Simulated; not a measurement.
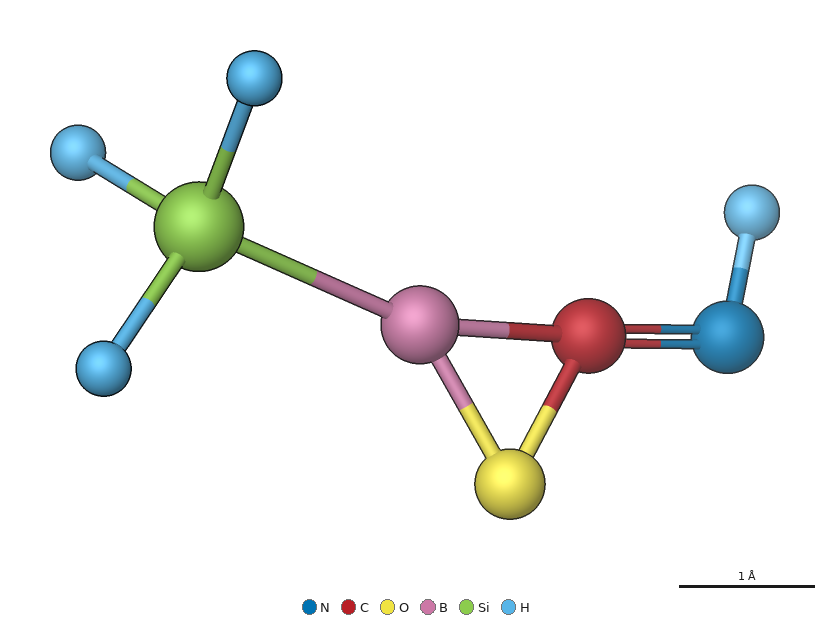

Starting geometry of the run.

The calculation was set up as follows.

```yaml
crystal:
  periodic: [false, false, false]
  atoms:
    - {symbol: N, position_ang: [2.379997, 1.379934, -0.798936]}
    - {symbol: C, position_ang: [1.412219, 0.643191, -0.552984]}
    - {symbol: O, position_ang: [1.192096, -0.682003, -1.035796]}
    - {symbol: B, position_ang: [0.220272, -0.191228, -0.216193]}
    - {symbol: Si, position_ang: [-1.525843, -0.774862, 0.573989]}
    - {symbol: H, position_ang: [2.277108, 2.272233, -0.321759]}
    - {symbol: H, position_ang: [-2.579297, 0.176293, 0.133343]}
    - {symbol: H, position_ang: [-1.876841, -2.152381, 0.146622]}
    - {symbol: H, position_ang: [-1.411212, -0.717476, 2.054614]}
basis:
  gaussian: {orbitals: "6-31G*"}
hamiltonian: {xc: {name: BLYP}, dispersion: d3bj}
md: {timestep: 0.5 fs, n_steps: 30, ensemble: nvt_langevin, temperature: 500, initial_velocities: maxwell_boltzmann, friction: 0.01, seed: 452}
```

It was started with:

```sh
dft run in.yaml --threads 2 --pin off --events-out ev --progress --plain --max-ram 4352MiB
```

What the program printed (its end):

```
mean field -13189.40566070 eV, -484.7017179303 hartree, gradient 1.9e-5 eV, S^2 0.000000; 1 other end points of the search recorded, 0 dependent functions left out
the calculation of the forces begins
reference -13189.40597993 eV, -484.7017296621 hartree; 22, 22 occupied and 65, 65 virtual orbitals, 997 factors
md step    30: t =    15.00 fs  T =   372.5 K  F+E_penalty+E_count = -13189.76245326 eV  E_kin = 0.433298 eV  (31 SCF iters, 3 dispersion substeps)
Total energy: -13189.76277250 eV, -484.7148415471 hartree
Atom 0 at     2.402441     1.381585    -0.798553 Å, force     0.277863     1.442207     0.416292 eV/Å
Atom 1 at     1.464551     0.609438    -0.485339 Å, force    -0.869726    -0.386610     0.265048 eV/Å
Atom 2 at     1.223207    -0.683394    -1.075488 Å, force    -0.817687    -0.612651     0.586093 eV/Å
Atom 3 at     0.246008    -0.244102    -0.140776 Å, force     0.867943     0.648360    -1.360826 eV/Å
Atom 4 at    -1.577462    -0.744761     0.538203 Å, force     1.169434    -0.358333    -0.074140 eV/Å
Atom 5 at     2.237322     2.278902    -0.264124 Å, force     0.418924    -0.608695    -0.351957 eV/Å
Atom 6 at    -2.646271     0.243279     0.279762 Å, force    -0.127984     0.155334    -0.046139 eV/Å
Atom 7 at    -1.819066    -2.083313    -0.090249 Å, force    -0.355625    -0.001070     0.312821 eV/Å
Atom 8 at    -1.153111    -0.763461     1.972866 Å, force    -0.563142    -0.278543     0.252809 eV/Å
Dipole moment:    -0.594717     0.069778     0.394972 e Å
```

The calculation finished and met its thresholds.

The run behind this (9 atoms in its input) took 23 s of wall time on 2 threads of Intel Xeon 6975P-C. The host was shared, so the time is rough. The program was a development build.
